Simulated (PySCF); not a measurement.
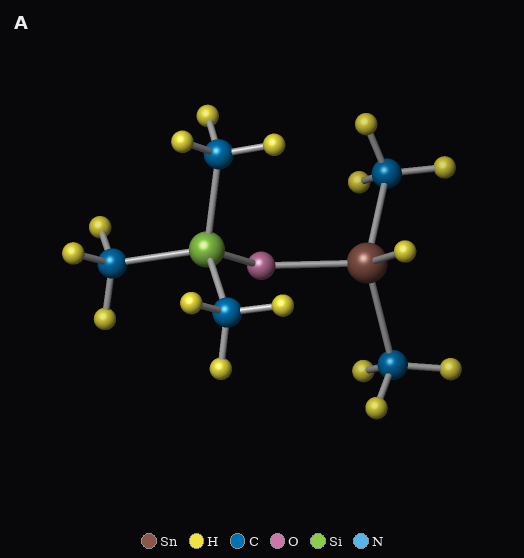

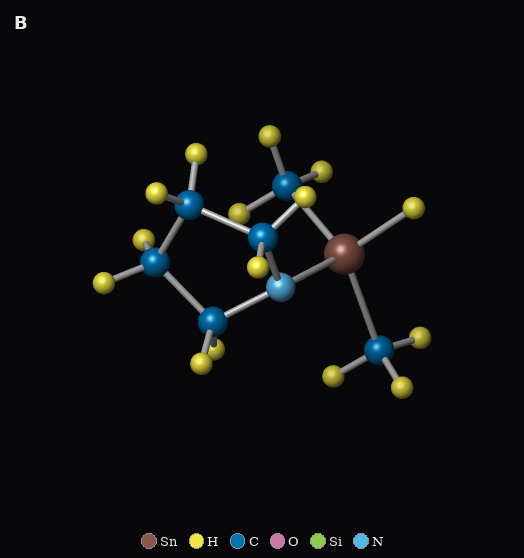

Two related species, optimised with PBE0-D3(BJ)/def2-SVP; properties computed with PySCF 2.14.0. Both: charge 0, singlet.

Identify both.

A is SnHMe2(OSiMe3), B is SnHMe2(pyrrolidide).

Compare them. With CAM-B3LYP/def2-SVPD, core potentials on Sn: dipole moment (D), HOMO–LUMO gap (eV), HOMO energy (Kohn–Sham orbital) (eV), lowest vertical singlet excitation (eV), mean static polarisability (bohr³). With PBE0-D3(BJ)/def2-SVP: mean Sn–C length (Å), mean Sn–H length (Å).

| quantity | A | B |
| --- | --- | --- |
| dipole moment (D) | 1.82 | 1.10 |
| HOMO–LUMO gap (eV) | 9.56 | 8.07 |
| HOMO energy (Kohn–Sham orbital) (eV) | −8.79 | −7.18 |
| lowest vertical singlet excitation (eV) | 6.71 | 5.40 |
| mean static polarisability (bohr³) | 128.7 | 117.6 |
| mean Sn–C length (Å) | 2.141 | 2.153 |
| mean Sn–H length (Å) | 1.724 | 1.720 |

Each is one conformer, and no frequency run is at hand to confirm it as a minimum.

Wall times with 23 to 24 atoms in the input: TDDFT CAM-B3LYP/def2-SVPD (2 runs), 2.9 to 3.1 min each; PBE0-D3(BJ)/def2-SVP geometry optimisation (2 runs), 2.7 to 4.9 min each. They ran on one thread of Arm Neoverse V1. Each time covers all that its run computed. The hosts were shared, so the times are rough.
